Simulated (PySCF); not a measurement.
## Electronic structure of C2H13OPSi3 in real space

Input

```
{"job": {"kind": "nmr", "xc": "PBE0", "basis": "pcSseg-1"}, "charge": 0, "multiplicity": 1}
C      1.049051     2.467593     0.209699
Si     0.487750     0.710912     0.672544
O      1.678014    -0.327495     0.274194
Si     2.871420    -1.103645    -0.491425
Si    -1.374601     0.034389    -0.541039
C     -1.534586    -1.872582    -0.635384
P     -3.257930     0.957146     0.306098
H      1.272601     2.537201    -0.852142
H      0.279748     3.200353     0.432670
H      1.947586     2.754914     0.749320
H      0.426978     0.577179     2.137445
H      2.665902    -2.516365    -0.180702
H      2.734460    -0.835259    -1.923299
H      4.134393    -0.589437     0.033061
H     -1.409327     0.512046    -1.944197
H     -2.384603    -2.180326    -1.240109
H     -0.639453    -2.309601    -1.068786
H     -1.662171    -2.304411     0.354839
H     -3.188596     0.295387     1.518013
H     -4.101783     0.002680    -0.223535
```

Launched as:

```sh
OMP_NUM_THREADS=1 python probes_run.py task.json out
```

Geometry: GFN2-xTB.

All numbers below come from PySCF 2.14.0, PBE0/pcSseg-1, SCF density, gas phase, non-relativistic.

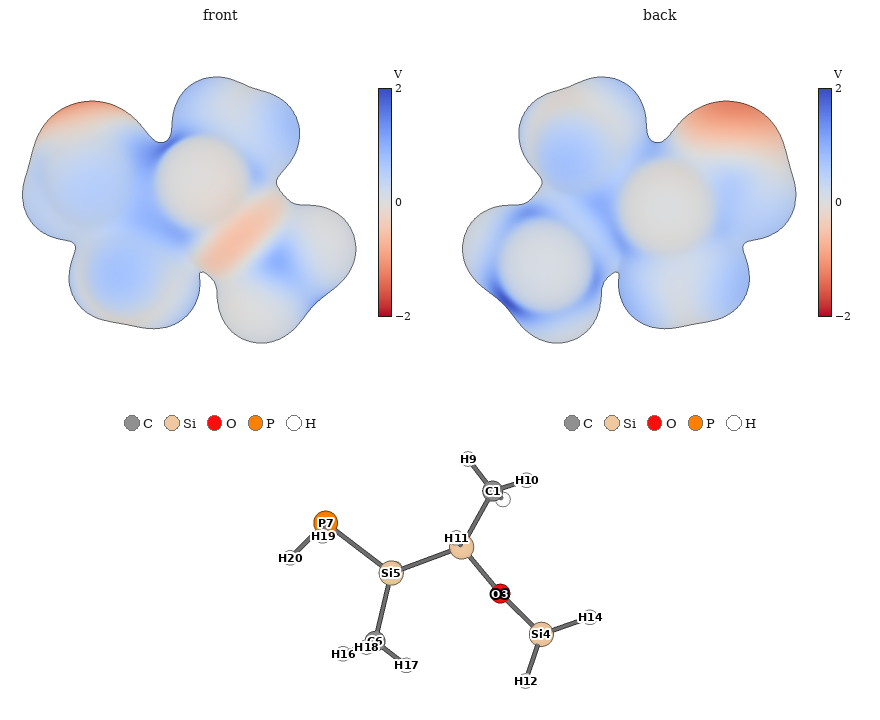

Figure 1. The electrostatic potential painted on the density surface at 0.002 e/bohr³, seen from the front and from behind; red is negative and blue positive. The bare structure is drawn below in the same view.

Which sites attract a positive test charge, and which a negative one?

Answer. A positive charge is drawn to the negative regions and a negative charge to the positive ones. The most negative region (about −1.1 V) lies over P7, the most positive (about +1.5 V) over Si4.

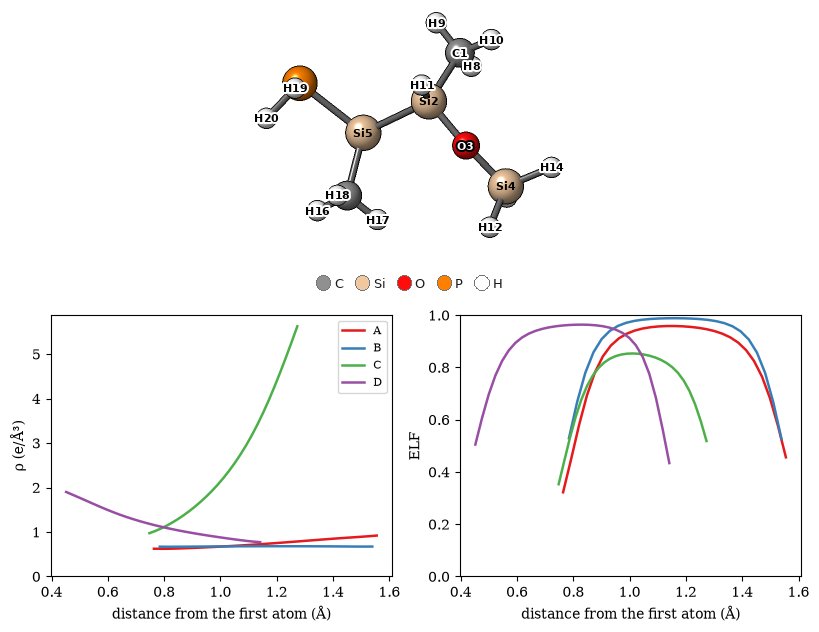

Figure 2. Electron density and ELF along straight lines between neighbouring atoms. The curves leave out the atomic cores. The structure is drawn too.

Which curve belongs to which contact (C–Si, Si–O, Si–P and Si–Si)? The first atom named is at distance zero.

Answer. Curve A: Si–P (2.26 Å): ρ is about 0.72 e/Å³ halfway, with its minimum of 0.62 e/Å³ about 0.8 Å from Si; the ELF peaks at about 0.95 between the atoms; a covalent bond. Curve B: Si–Si (2.32 Å): the density is about 0.68 e/Å³ at the midpoint; the ELF peaks at about 1 between the atoms, as expected for localised, covalent bonding. Curve C: Si–O (1.62 Å): the density is about 1.1 e/Å³ at the midpoint; the ELF peaks at about 0.85 between the atoms, as expected for a polar covalent bond. Curve D: C–Si (1.90 Å): ρ at the midpoint is about 0.93 e/Å³; the ELF peaks at about 0.95 between the atoms (localised, covalent bonding).

The PBE0/pcSseg-1 NMR shielding run behind this (20 atoms in its input) took 2.2 min (wall time) on one thread of Intel Xeon at 2.5 GHz, with a peak memory of 0.96 GiB. The host was shared with other jobs, which can slow a run.
